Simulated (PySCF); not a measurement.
## Electronic structure of C₅H₈N₂OSi in real space

```yaml
atoms:
  - { symbol: N, position_ang: [-1.9934, -0.7299, 3.1311] }
  - { symbol: C, position_ang: [-1.6716, -0.9059, 2.0468] }
  - { symbol: C, position_ang: [-1.2401, -1.0733, 0.6896] }
  - { symbol: C, position_ang: [-1.5241, 0.1658, -0.1928] }
  - { symbol: Si, position_ang: [0.2389, 0.0498, -0.9227] }
  - { symbol: N, position_ang: [1.0724, 1.6001, -0.7841] }
  - { symbol: C, position_ang: [2.3611, 1.3693, -1.0239] }
  - { symbol: O, position_ang: [2.7118, 0.2294, -1.2478] }
  - { symbol: C, position_ang: [0.3005, -1.1589, 0.5469] }
  - { symbol: H, position_ang: [-1.7165, -1.9629, 0.2720] }
  - { symbol: H, position_ang: [-1.7300, 1.0435, 0.4177] }
  - { symbol: H, position_ang: [-2.3688, 0.0250, -0.8595] }
  - { symbol: H, position_ang: [0.3117, -0.4447, -2.2896] }
  - { symbol: H, position_ang: [0.7163, 2.5215, -0.5946] }
  - { symbol: H, position_ang: [3.0529, 2.2210, -1.0076] }
  - { symbol: H, position_ang: [0.6668, -2.1667, 0.3773] }
  - { symbol: H, position_ang: [0.8051, -0.7711, 1.4312] }
```

Geometry: GFN2-xTB.

The calculation used PySCF, PBE0/pcSseg-1, SCF density, gas phase, non-relativistic.

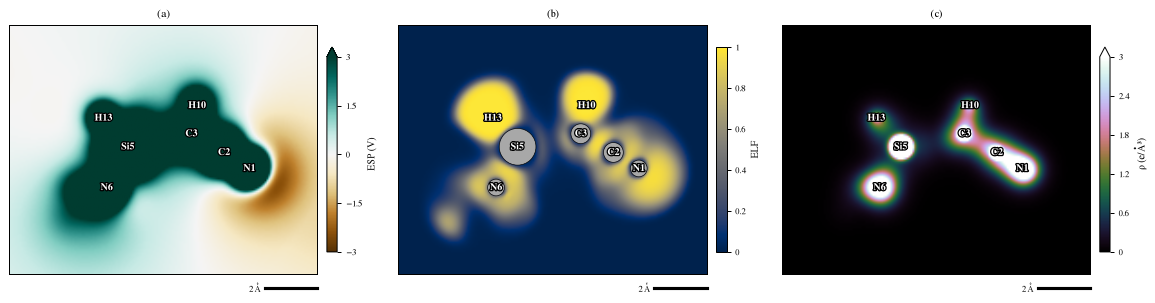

Figure 1. (a) electrostatic potential; (b) ELF; (c) electron density on the plane of atoms C2, C3 and H10. Grey discs cover the atomic cores in the ELF map.

What do the fields say about this system?

Answer. Atoms in the plane: N, C, Si and H.
C–N (1.14 Å): ρ is about 3.6 e/Å³ halfway; the ELF peaks at about 0.85 between the atoms; a short, multiple covalent bond.
C–C (1.43 Å): the density is about 1.9 e/Å³ at the midpoint; the ELF peaks at about 0.95 between the atoms; a covalent bond.
Si–N (1.77 Å): ρ is about 1 e/Å³ halfway; the ELF peaks at about 0.95 between the atoms, as expected for a shared but strongly polarised pair.
The ELF also peaks beside N6 and N1, away from the bonds: lone-pair regions.
In this plane, outside the dense part of the molecule, the potential is most negative (−2.4 V) near N1.

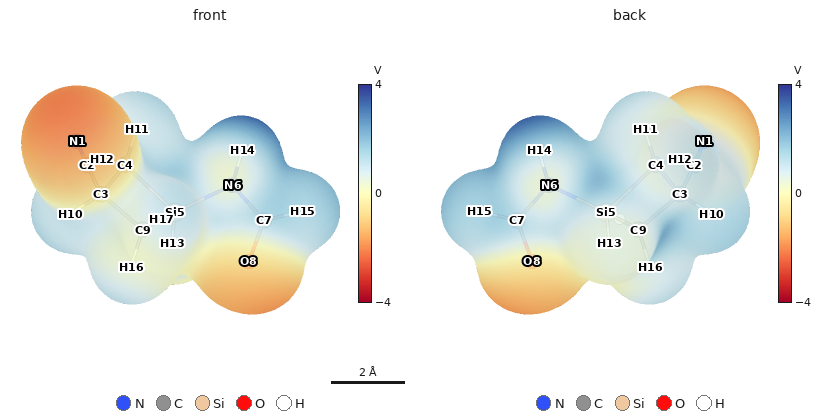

Figure 2. The molecular electrostatic potential painted on the density surface at 0.004 e/bohr³, seen from the front and from behind; the colour scale runs from red (negative) to blue (positive).

Which sites attract a positive test charge, and which a negative one?

Answer. A positive charge is drawn to the negative regions and a negative charge to the positive ones. The most negative region (about −2.2 V) lies over N1, the most positive (about +3.2 V) over H14. N1 is a likely acceptor of a hydrogen bond.

What dipole moment does the calculation give?

Answer. Its dipole moment is 4.47 D.

The PBE0/pcSseg-1 NMR shielding run behind this (17 atoms in its input) needed 83 s (wall time) on one thread of Arm Neoverse N1, with a peak memory of 0.88 GiB. The host was shared, so the time is rough.
